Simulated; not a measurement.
# AlSi2B4: what a guessed cell relaxes into, part 4 of 4

Aim: relax a trial structure of AlSi2B4 and see where it ends.

DFT PBE, scalar-relativistic, plane waves, PAW. The steps go on from the part before.

**5. Relaxation repeated from the relaxed cell**

File input.yaml:

```yaml
crystal:
  lattice:
    - [3.3322638591, 0.0, 0.0]
    - [-1.6661319295, 2.8858251541, 0.0]
    - [0.0, 0.0, 11.7014528508]
  atoms:
    - { symbol: Al, position: [0.0, 0.0, 0.5] }
    - { symbol: Si, position: [0.0, 0.0, 0.7084888681] }
    - { symbol: Si, position: [0.0, 0.0, 0.2915111319] }
    - { symbol: B, position: [0.0, 0.0, 0.0] }
    - { symbol: B, position: [0.5, 0.0, 0.0] }
    - { symbol: B, position: [0.0, 0.5, 0.0] }
    - { symbol: B, position: [0.5, 0.5, 0.0] }
basis:
  ecutwfc: 420
kpoints:
  mp_grid: { grid: [15, 15, 4] }
hamiltonian:
  xc: pbe
scf:
  occupations: { method: gaussian, width: 0.1 }
output:
  forces: true
  stress: true
  eigenvalues: true
  write_density: true
  write_potential: true
  elf: true
  volumetric_format: npy
relax:
  adjacent_minimum: "off"
  f_tol: 0.01
  max_steps: 80
  cell: { stress_tol: 0.05 }
```

The run is started by

```sh
$ dft run input.yaml --threads 1 --pin off --max-ram 2048MiB --backend cpu --events-out ev --progress --plain --runs-dir out
```

What it wrote, shortened:

```text
Warning: RAYON_NUM_THREADS=1 ignored (pool sized by the plan → 1); use --threads N
[...]
Pseudopotentials: kind: paw
Pseudopotential: Al, paw, valence charge 3, recommended cutoff 420 eV (normal), Al.paw
Pseudopotential: Si, paw, valence charge 4, recommended cutoff 420 eV (normal), Si.paw
Pseudopotential: B, paw, valence charge 3, recommended cutoff 420 eV (normal), B.paw
Functional definition: PBE
[...]
Crystal: 7 atoms, lattice volume = 112.525 Å³
[...]
  cell:  # Å, volume = 112.5250 Å³
    - [3.3322638591038283, -2.8867393670194628e-11, 0.0]
    - [-1.6661319295269141, 2.885825154111118, 0.0]
    - [0.0, 0.0, 11.7014528508]
  atoms:
    - { symbol: Al, position: [0.0, 0.0, 0.5] }
    - { symbol: Si, position: [0.0, 0.0, 0.7084888681000001] }
    - { symbol: Si, position: [0.0, 0.0, 0.29151113190000005] }
    - { symbol: B, position: [0.0, 0.0, 0.0] }
    - { symbol: B, position: [0.5, 0.0, 0.0] }
    - { symbol: B, position: [-2.7755575615628914e-17, 0.5, 0.0] }
    - { symbol: B, position: [0.5, 0.49999999999999994, 0.0] }
```

Wall time 22 s (1 thread of Arm Neoverse V2, shared host); peak memory 0.45 GiB.

Relaxation path:

| step | energy from step 1 (eV/cell) | largest force component (eV/Å) | pressure (GPa) | volume (Å³) |
| --- | --- | --- | --- | --- |
| 1 | 0.0000 | 0.0013 | -0.02 | 112.53 |
| 2 | 0.0000 | 0.0013 | -0.02 | 112.53 |

Step 1 is the start. Step 2 repeats the geometry before it on a plane-wave basis chosen anew for that cell, so its energy need not be comparable with the rows above.

|  | before | after | change |
| --- | --- | --- | --- |
| a (Å) | 3.332 | 3.332 | 0.0 % |
| b (Å) | 3.332 | 3.332 | 0.0 % |
| c (Å) | 11.701 | 11.701 | 0.0 % |
| volume (Å³/atom) | 16.08 | 16.08 | 0.0 % |
| shortest distance (Å) | 1.666 | 1.666 | 0.0 % |
| space group (0.01 Å) | P6/mmm | P6/mmm | same |

The run keeps the 24 symmetry operations of the start, so it could not have lowered the symmetry.

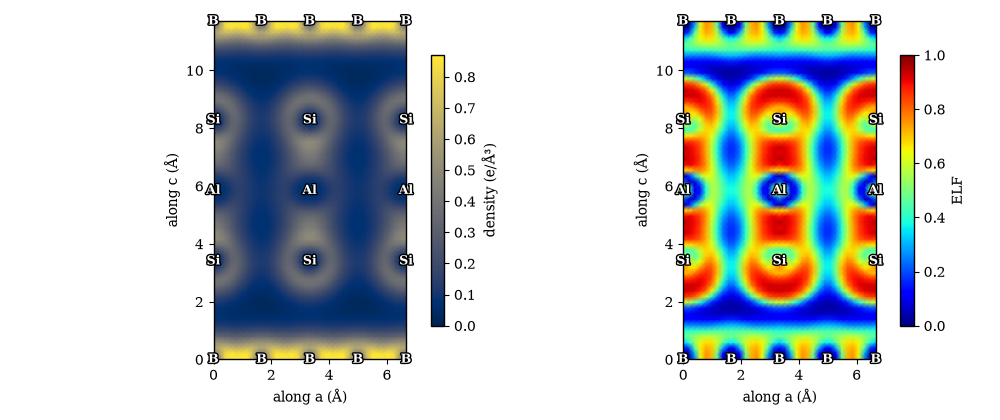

Density (left) and ELF (right) in a lattice plane of the grid's cell (edges 3.33 and 11.70 Å, at 0.000 of the third edge), which holds Al and Si and B. Only atoms in the plane are labelled. Both are smooth fields of the valence electrons: close to the nuclei they are not physical.

Maxima of ELF outside the ion cores: 0.95 on the Al–Si line, 1.1 Å from Al; 0.94 on the Si–Al line, 1.0 Å from Si; 0.94 beside Si, off the lines to its neighbours, 1.0 Å from Si.

**6. Changed: ecutrho_ratio 9**

input.yaml, as its differences from that of step 5:

```diff
@@ -15,2 +15,3 @@
   ecutwfc: 420
+  ecutrho_ratio: 9
 kpoints:
@@ -23,8 +24,4 @@
   forces: true
+  eigenvalues: true
   stress: true
-  eigenvalues: true
-  write_density: true
-  write_potential: true
-  elf: true
-  volumetric_format: npy
 relax:
```

The run is started by

```sh
$ dft run input.yaml --threads 1 --pin off --max-ram 2048MiB --backend cpu --events-out ev --progress --plain --runs-dir out
```

What it wrote, shortened:

```text
Warning: RAYON_NUM_THREADS=1 ignored (pool sized by the plan → 1); use --threads N
[...]
[... 5 set-up lines as earlier in the session ...]
[...]
Crystal: 7 atoms, lattice volume = 112.525 Å³
[...]
  cell:  # Å, volume = 112.5250 Å³
    - [3.3322638591038283, -2.8867393670194628e-11, 0.0]
    - [-1.6661319295269141, 2.885825154111118, 0.0]
    - [0.0, 0.0, 11.7014528508]
  atoms:
    - { symbol: Al, position: [0.0, 0.0, 0.5] }
    - { symbol: Si, position: [0.0, 0.0, 0.7084888681000001] }
    - { symbol: Si, position: [0.0, 0.0, 0.29151113190000005] }
    - { symbol: B, position: [0.0, 0.0, 0.0] }
    - { symbol: B, position: [0.5, 0.0, 0.0] }
    - { symbol: B, position: [-2.7755575615628914e-17, 0.5, 0.0] }
    - { symbol: B, position: [0.5, 0.49999999999999994, 0.0] }
```

It took 21 s on 1 thread of Arm Neoverse V2, shared host; peak memory 0.55 GiB.

```
    run     ending  energy change  pressure (GPa)  gap (eV)  force (eV/Å)  cycles  time
 step 5  converged              0             0.0      0.00          0.00       -  22 s
variant  converged   0.0 meV/atom             0.0      0.00          0.00       -  21 s
```

Changing the numerical grids hardly moves the energy: 0.0 meV/atom.

**7. Results**

This closing draws on all 4 parts. Changes of volume or cell count from the first structure of part 1.

| quantity | value |
| --- | --- |
| symmetry at the end (tolerance 0.05 Å) | space group P6/mmm (No. 191) |
| conventional cell | a = 3.332 Å, b = 3.332 Å, c = 11.701 Å, α = 90.00°, β = 90.00°, γ = 120.00° |
| volume | 16.08 Å³/atom |
| energy over the elements | +0.92 eV/atom |
| gap on the mesh | none (metal) |

What this shows: The space group P6/mmm (No. 191) is kept, and the volume per atom grows by 48.3 % from the first guess. With a positive formation energy it can't be a ground state. No finished test with a distortion of lower symmetry is shown, so the end may be a saddle point.
